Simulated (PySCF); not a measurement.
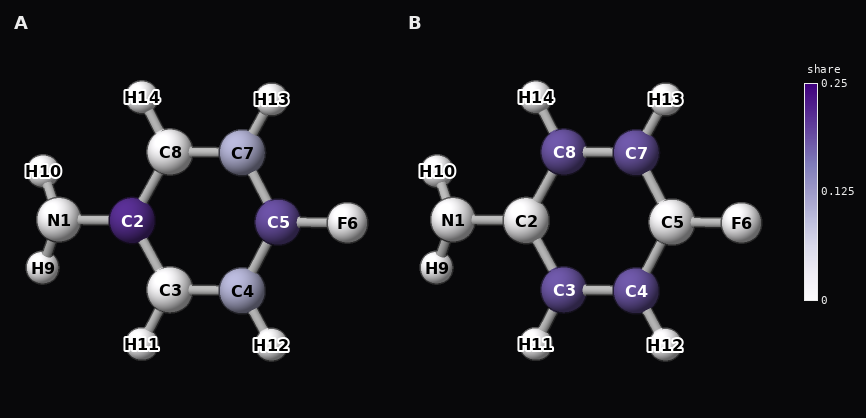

Each panel colours the atoms by their Löwdin share in one orbital (up to four of the largest shares; other atoms are shown as zero). The geometry was computed by an optimisation with PBE0-D3(BJ)/def2-SVP. No frequency run is at hand to confirm it as a minimum. Computed with ωB97X-D/def2-SVPD in chloroform (IEF-PCM) (PySCF 2.14.0).

### The panels show the LUMO, LUMO+1, in some order. Which is which?

A: LUMO+1, 2.01 eV; C2 0.21, C5 0.19, C7 0.10, C4 0.10
B: LUMO, 1.30 eV; C8 0.18, C3 0.18, C4 0.18, C7 0.18

The TDDFT wB97X-D/def2-SVPD run behind this (14 atoms in its input) needed 22 s on one thread of Intel Xeon 6975P-C, with a peak memory of 0.99 GiB. The host was shared with other jobs, which can slow a run.
